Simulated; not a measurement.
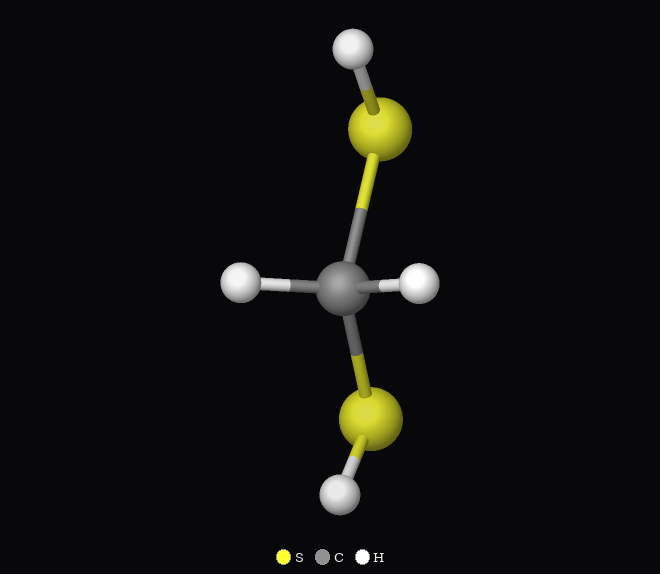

Geometry: atoms displaced at random (about 0.1 Å) from a stationary point of GFN2-xTB. Program: an electronic-structure code.

Compare dipole (D) at these levels: PBE-D4/def2-TZVPP; PBE0-D4/def2-TZVPP; RHF-CCSD(T) (frozen core)/def2-TZVPP; SPW92 (LDA)/def2-TZVPP; r2SCAN-D4/def2-TZVPP; r2SCANh-D4/def2-TZVPP; ωB97M-V/def2-TZVPP.

| level | dipole (D) |
| --- | --- |
| PBE-D4/def2-TZVPP | 2.48 |
| PBE0-D4/def2-TZVPP | 2.56 |
| RHF-CCSD(T) (frozen core)/def2-TZVPP | 2.46 |
| SPW92 (LDA)/def2-TZVPP | 2.57 |
| r2SCAN-D4/def2-TZVPP | 2.59 |
| r2SCANh-D4/def2-TZVPP | 2.61 |
| ωB97M-V/def2-TZVPP | 2.47 |

Time and hardware: 7 timed runs behind this (inputs of 7 atoms) took 0.7 to 69 s of wall time each (median 2.2 s), on 4 threads (processor not recorded). The program was a development build.
